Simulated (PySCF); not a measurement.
## Run report: C$_{3}$H$_{9}$BO, excited-state calculation

C$_{3}$H$_{9}$BO, SMILES BOCCC, computed with TDDFT PBE0/def2-SVPD, vertical, gas phase, core orbitals frozen in the response (PySCF 2.14.0).

The geometry comes from this level: GFN2-xTB.

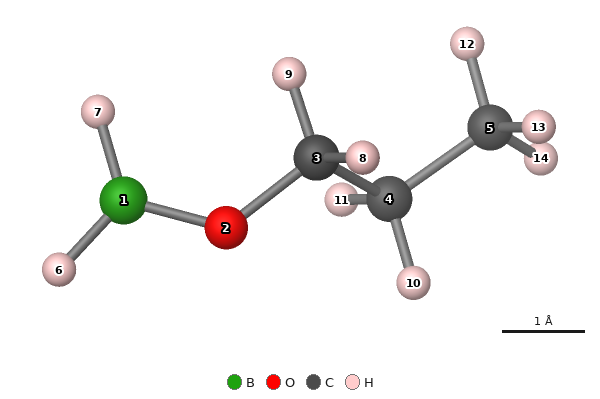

**Figure 1.** The structure as given in the input (ball-and-stick view, seen at a tilt; atoms are numbered from 1 in the order of the input). Bond lengths as drawn: B–H 1.17 to 1.18 Å, B–O 1.32 Å, C–C 1.52 to 1.53 Å, C–H 1.09 to 1.10 Å and C–O 1.41 Å.

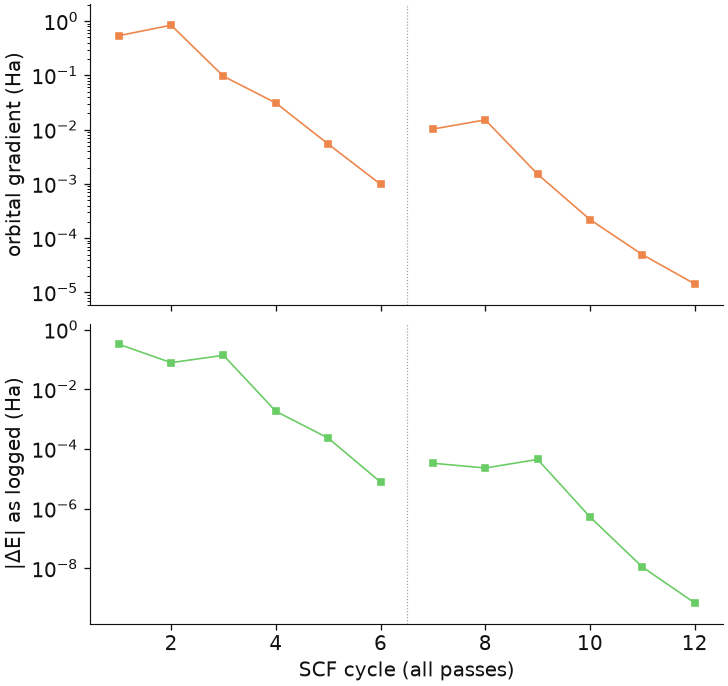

**Figure 2.** Convergence of the self-consistent field: orbital gradient and size of the energy change against the SCF cycle. The dotted line marks the change from a coarse to the final integration grid. The first 6 cycles use a coarse grid, the final grid takes over at cycle 7, and the field converges after 12 cycles in all.

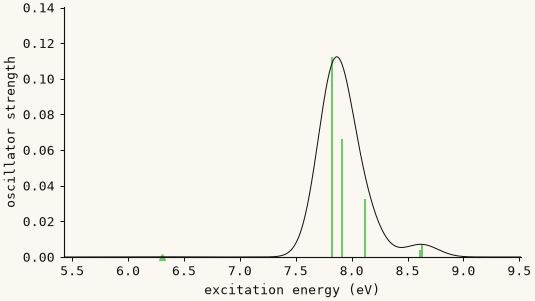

**Figure 3.** Computed excitations as sticks (degenerate states added up, dark ones marked on the axis), with a Gaussian envelope of 0.35 eV full width at half maximum, scaled to the tallest. Of the 6 states the lowest lies at 6.31 eV (f = 0.000); the strongest line is at 7.82 eV, or 159 nm (f = 0.112).

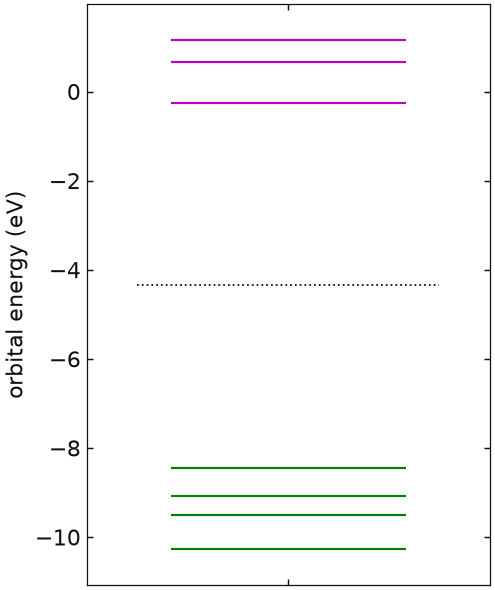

**Figure 4.** Orbital energies near the frontier; the dotted line parts filled from empty levels, and levels within 0.02 eV of each other stand side by side. Highest filled −8.45 eV, lowest empty −0.24 eV, 8.21 eV apart.

These pictures come from the run below.

**The input**
```
{"job": {"kind": "uv", "xc": "PBE0", "basis": "def2-SVPD", "nstates": 6, "ntriplets": 2}, "charge": 0, "multiplicity": 1}
B     -2.599120    -0.442256     0.746505
O     -1.565238     0.336873     1.004858
C     -0.427228     0.464781     0.184072
C      0.807088    -0.085706     0.899335
C      2.065519     0.091894     0.060284
H     -3.451299    -0.435884     1.550887
H     -2.668523    -1.098153    -0.235154
H     -0.290796     1.533425    -0.022491
H     -0.576114    -0.062163    -0.767836
H      0.917556     0.432787     1.853462
H      0.644518    -1.144841     1.111110
H      1.972565    -0.433453    -0.887822
H      2.241163     1.144961    -0.148408
H      2.929232    -0.302739     0.589207
```

The first line tells a small driver script what to run in PySCF; the rest is the geometry in Å.

Launch command:
```bash
OMP_NUM_THREADS=1 python <driver script> task.json out
```

**Output**
```
coarse grid: 11016 points
cycle   1  E = -219.3162540843  dE =  3.253e-01  |g| = 5.398e-01  |ddm| = 4.821e+00
cycle   2  E = -219.2378821147  dE =  7.837e-02  |g| = 8.429e-01  |ddm| = 1.358e+00
cycle   3  E = -219.3760235557  dE = -1.381e-01  |g| = 9.660e-02  |ddm| = 7.468e-01
cycle   4  E = -219.3778648300  dE = -1.841e-03  |g| = 3.109e-02  |ddm| = 1.494e-01
cycle   5  E = -219.3780967721  dE = -2.319e-04  |g| = 5.435e-03  |ddm| = 4.709e-02
cycle   6  E = -219.3781045602  dE = -7.788e-06  |g| = 9.868e-04  |ddm| = 1.182e-02
final grid: 104392 points
cycle   7  E = -219.4179661992  dE = -3.334e-05  |g| = 1.027e-02  |ddm| = 8.275e-02
cycle   8  E = -219.4179431375  dE =  2.306e-05  |g| = 1.516e-02  |ddm| = 2.517e-02
cycle   9  E = -219.4179879764  dE = -4.484e-05  |g| = 1.513e-03  |ddm| = 1.451e-02
cycle  10  E = -219.4179885055  dE = -5.292e-07  |g| = 2.204e-04  |ddm| = 1.797e-03
cycle  11  E = -219.4179885166  dE = -1.109e-08  |g| = 4.989e-05  |ddm| = 4.572e-04
cycle  12  E = -219.4179885173  dE = -6.942e-10  |g| = 1.440e-05  |ddm| = 1.264e-04
converged SCF energy = -219.4179885173

Static polarisability (au): isotropic 56.948, principal 49.002 51.867 69.975

Singlet excitations
state   eV       nm        f      main configurations
  1   6.3075    196.6   0.00016   H->L 0.99
  2   7.8217    158.5   0.11236   H-1->L 0.74, H-2->L 0.19
  3   7.9124    156.7   0.06600   H-2->L 0.64, H-1->L 0.23
  4   8.1161    152.8   0.03248   H->L+1 0.84, H->L+2 0.14
  5   8.6100    144.0   0.00384   H-1->L+1 0.77, H->L+2 0.18
  6   8.6283    143.7   0.00740   H->L+2 0.64, H-1->L+1 0.20, H->L+1 0.11

Triplet excitations (Tamm-Dancoff, eV): 5.6786 6.5436
```

**Key numbers**

```json
{"quantity": "outcome", "value": "converged"}
{"quantity": "total energy", "value": "−219.417989 hartree"}
{"quantity": "HOMO", "value": "−8.45 eV"}
{"quantity": "LUMO", "value": "−0.24 eV"}
{"quantity": "dipole moment", "value": "1.90 D"}
{"quantity": "mean polarisability", "value": "56.95 a.u."}
{"quantity": "lowest singlet excitation", "value": "6.31 eV"}
{"quantity": "hardware", "value": "1 CPU thread, shared host"}
{"quantity": "wall time", "value": "16 s"}
{"quantity": "peak memory", "value": "0.76 GiB"}
```

Hardware used: one thread of Arm Neoverse V2. The machine was shared with other jobs.
